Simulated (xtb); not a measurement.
Run report: C$_{3}$H$_{6}$GeO, energy and gradient calculation

C$_{3}$H$_{6}$GeO, SMILES [GeH3][C]1=COC1, computed with GFN0-xTB (xtb 6.7.1).

A bond length was changed on purpose from its optimised value.

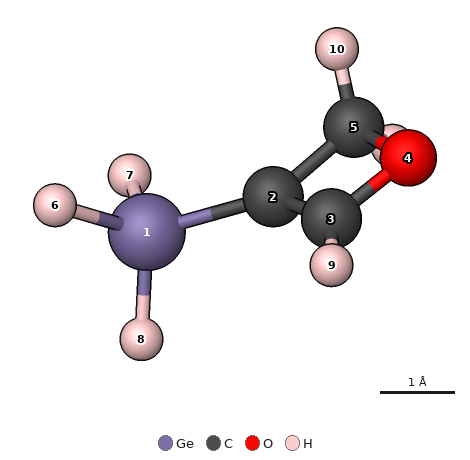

Fig. 1: The structure (ball-and-stick view, seen at a tilt; atoms are numbered from 1 in the order of the input). Sticks mark near contacts. Bond lengths as drawn: C–C 1.34 to 1.51 Å, C–Ge 1.92 Å, C–H 1.07 to 1.09 Å, C–O 1.37 to 1.44 Å and Ge–H 1.49 to 1.72 Å.

The input (coord):
```
$coord angs
    -1.5848770     0.0063960    -0.6088290  Ge
     0.1653430    -0.1976540     0.1503310  C
     0.7535630    -0.1955440     1.3578410  C
     2.0422930    -0.4168640     0.9425210  O
     1.5479430    -0.4437840    -0.4106390  C
    -2.2520700     1.5432800    -0.2343400  H
    -1.4738870    -0.1240640    -2.0902290  H
    -2.5224570    -1.0384440    -0.1023290  H
     0.4906630    -0.0813340     2.3924510  H
     1.9829630     0.3561160    -1.0079090  H
     1.7206530    -1.4124440    -0.8772390  H
$end
```

File input.inp:
```
$chrg 0
$spin 0
$end
```

Launched with:
```bash
xtb coord --grad --input input.inp --gfn 0 -P 1 > xtb.out
```

The program's output:
```
* xtb version 6.7.1
   ID    Z sym.   atoms
    1   32 Ge     1
    2    6 C      2, 3, 5
    3    8 O      4
    4    1 H      6-11

           -------------------------------------------------
          |                Calculation Setup                |
           -------------------------------------------------

          program call               : xtb coord --grad --input input.inp --gfn 0 -P 1
          coordinate file            : coord
          omp threads                :                     1

           -------------------------------------------------
          |                 G F N 0 - x T B                 |
           -------------------------------------------------

      * Hamiltonian:
        H0-scaling (s, p, d)           2.000000    2.486800    2.270000
        zeta-weighting                 1.000000
      * Dispersion:
        s8                             2.850000
        a1                             0.800000
        a2                             4.600000
        s9                             0.000000
      * Repulsion:
        kExp                           1.500000
        rExp                           1.000000
      * Coulomb:
        alpha                          0.000000
        third order                    atomic
        anisotropic                    false
      * Polar bond correction:
        rad-shift                      0.053700
        strength                      -0.012900
        en-exp                         3.484700
        en-scale                       0.509700

          ...................................................
          :                      SETUP                      :
          :.................................................:
          :  # basis functions                  38          :
          :  # atomic orbitals                  37          :
          :  # shells                           23          :
          :  # electrons                        28          :
          :  electronic temp.          300.0000000     K    :
          :  accuracy                    1.0000000          :
          :  -> integral cutoff          0.2500000E+02      :
          :  -> integral neglect         0.1000000E-07      :
          ...................................................
  Checking positiv definite overlap ...  done.

         #    Occupation            Energy/Eh            Energy/eV
      -------------------------------------------------------------
         1        2.0000           -0.6825810             -18.5740
       ...           ...                  ...                  ...
         8        2.0000           -0.5143142             -13.9952
         9        2.0000           -0.5026635             -13.6782
        10        2.0000           -0.4980786             -13.5534
        11        2.0000           -0.4696137             -12.7788
        12        2.0000           -0.4619894             -12.5714
        13        2.0000           -0.4361288             -11.8677
        14        2.0000           -0.4011752             -10.9165 (HOMO)
        15                         -0.2598582              -7.0711 (LUMO)
        16                         -0.1724967              -4.6939
        17                         -0.1457115              -3.9650
        18                         -0.1385898              -3.7712
        19                         -0.1274997              -3.4694
       ...                                ...                  ...
        37                          1.3200011              35.9191
      -------------------------------------------------------------
                  HL-Gap            0.1413170 Eh            3.8454 eV
             Fermi-level            0.0000000 Eh            0.0000 eV

 EHT (total)                   0 d,  0 h,  0 min,  0.003 sec
 EHT setup                      ...        0 min,  0.000 sec (  2.250%)
 Coordination number            ...        0 min,  0.000 sec (  0.986%)
 EEQ model density              ...        0 min,  0.000 sec (  1.308%)
 D4 Dispersion                  ...        0 min,  0.000 sec (  3.949%)
 Integral evaluation            ...        0 min,  0.001 sec ( 30.496%)
 Cholesky factorization         ...        0 min,  0.000 sec (  1.356%)
 Zeroth order Hamiltonian       ...        0 min,  0.000 sec ( 11.810%)
 Gradient calculation           ...        0 min,  0.001 sec ( 44.907%)

         :::::::::::::::::::::::::::::::::::::::::::::::::::::
         ::                     SUMMARY                     ::
         :::::::::::::::::::::::::::::::::::::::::::::::::::::
         :: total energy             -14.949504248743 Eh    ::
         :: gradient norm              0.078261508754 Eh/a0 ::
         :: HOMO-LUMO gap              3.845432177831 eV    ::
         ::.................................................::
         :: H0 energy                -14.988671394112 Eh    ::
         :: repulsion energy           0.164605739936 Eh    ::
         :: electrostat energy        -0.098549786040 Eh    ::
         :: -> Gsolv                   0.000000000000 Eh    ::
         ::    -> Gsasa                0.000000000000 Eh    ::
         ::    -> Gshift               0.000000000000 Eh    ::
         :: dispersion energy         -0.002751624551 Eh    ::
         :: short-range corr.         -0.024137183975 Eh    ::
         :: add. restraining           0.000000000000 Eh    ::
         :: total charge              -0.000000000000 e     ::
         :::::::::::::::::::::::::::::::::::::::::::::::::::::

           -------------------------------------------------
          |                Property Printout                |
           -------------------------------------------------

    * Orbital Energies and Occupations

         #    Occupation            Energy/Eh            Energy/eV
      -------------------------------------------------------------
         1        2.0000           -0.6825810             -18.5740
         2        2.0000           -0.6450464             -17.5526
         3        2.0000           -0.6131343             -16.6842
         4        2.0000           -0.6096468             -16.5893
         5        2.0000           -0.5772611             -15.7081
         6        2.0000           -0.5544045             -15.0861
         7        2.0000           -0.5282981             -14.3757
         8        2.0000           -0.5143142             -13.9952
         9        2.0000           -0.5026635             -13.6782
        10        2.0000           -0.4980786             -13.5534
        11        2.0000           -0.4696137             -12.7788
        12        2.0000           -0.4619894             -12.5714
        13        2.0000           -0.4361288             -11.8677
        14        2.0000           -0.4011752             -10.9165 (HOMO)
        15                         -0.2598582              -7.0711 (LUMO)
        16                         -0.1724967              -4.6939
        17                         -0.1457115              -3.9650
        18                         -0.1385898              -3.7712
        19                         -0.1274997              -3.4694
        20                         -0.1084615              -2.9514
        21                         -0.1069197              -2.9094
        22                         -0.1038537              -2.8260
        23                         -0.0960524              -2.6137
        24                         -0.0864881              -2.3535
        25                         -0.0774123              -2.1065
       ...                                ...                  ...
        37                          1.3200011              35.9191
      -------------------------------------------------------------
                  HL-Gap            0.1413170 Eh            3.8454 eV
             Fermi-level            0.0000000 Eh            0.0000 eV

     #   Z          covCN         q      C6AA      α(0)
     1  32 Ge       3.561     0.623   175.100    23.659
     2   6 C        2.948    -0.411    42.331    10.638
     3   6 C        3.347     0.201    23.006     7.567
     4   8 O        1.797    -0.365    19.982     6.049
     5   6 C        4.257     0.241    18.866     6.246
     6   1 H        0.783    -0.097     5.588     3.719
     7   1 H        0.940    -0.129     6.673     4.039
     8   1 H        0.939    -0.126     6.580     4.011
     9   1 H        0.926     0.033     2.541     2.493
    10   1 H        0.925     0.015     2.808     2.620
    11   1 H        0.925     0.016     2.797     2.615

 Mol. C6AA /au·bohr⁶  :       2080.482647
 Mol. C8AA /au·bohr⁸  :      74694.296128
 Mol. α(0) /au        :         73.655664

Wiberg/Mayer (AO) data.
largest (>0.10) Wiberg bond orders for each atom

 ---------------------------------------------------------------------------
     #   Z sym  total        # sym  WBO       # sym  WBO       # sym  WBO
 ---------------------------------------------------------------------------
     1  32 Ge   3.853 --     2 C    1.028     7 H    0.902     8 H    0.897
                             6 H    0.870
     2   6 C    3.920 --     3 C    1.683     1 Ge   1.028     5 C    0.989
                             4 O    0.139
     3   6 C    3.952 --     2 C    1.683     4 O    1.168     9 H    0.961
     4   8 O    2.363 --     3 C    1.168     5 C    0.970     2 C    0.139
     5   6 C    3.952 --     2 C    0.989     4 O    0.970    11 H    0.961
                            10 H    0.960
     6   1 H    0.954 --     1 Ge   0.870
     7   1 H    0.973 --     1 Ge   0.902
     8   1 H    0.974 --     1 Ge   0.897
     9   1 H    0.996 --     3 C    0.961
    10   1 H    0.995 --     5 C    0.960
    11   1 H    0.996 --     5 C    0.961
 ---------------------------------------------------------------------------

Topologies differ in total number of bonds
Writing topology from bond orders to xtbtopo.mol

 dipole moment from electron density (au)
     X       Y       Z
   0.7895  -0.4223   0.1428  total (Debye):    2.304

           -------------------------------------------------
          | TOTAL ENERGY              -14.949504248743 Eh   |
          | GRADIENT NORM               0.078261508754 Eh/α |
          | HOMO-LUMO GAP               3.845432177831 eV   |
           -------------------------------------------------

------------------------------------------------------------------------
------------------------------------------------------------------------
 total:
 *  cpu-time:     0 d,  0 h,  0 min,  0.014 sec
 * ratio c/w:     1.000 speedup
 SCF:
 *  cpu-time:     0 d,  0 h,  0 min,  0.003 sec
 * ratio c/w:     1.000 speedup
```

Standard error:
```
normal termination of xtb
```

Key numbers:

| quantity | value |
| --- | --- |
| outcome | converged |
| electrons treated | 28 |
| total energy | −14.949504 hartree |
| dispersion energy | −0.002752 hartree |
| basis functions | 38 |
| largest force | 2.318 eV/Å |
| HOMO | −10.92 eV |
| LUMO | −7.07 eV |
| dipole moment | 2.30 D |
| hardware | 1 thread of Intel Xeon @ 2.50GHz (Skylake/Cascade Lake), 64 GiB of memory available, shared host |
| peak memory | 0.07 GiB |
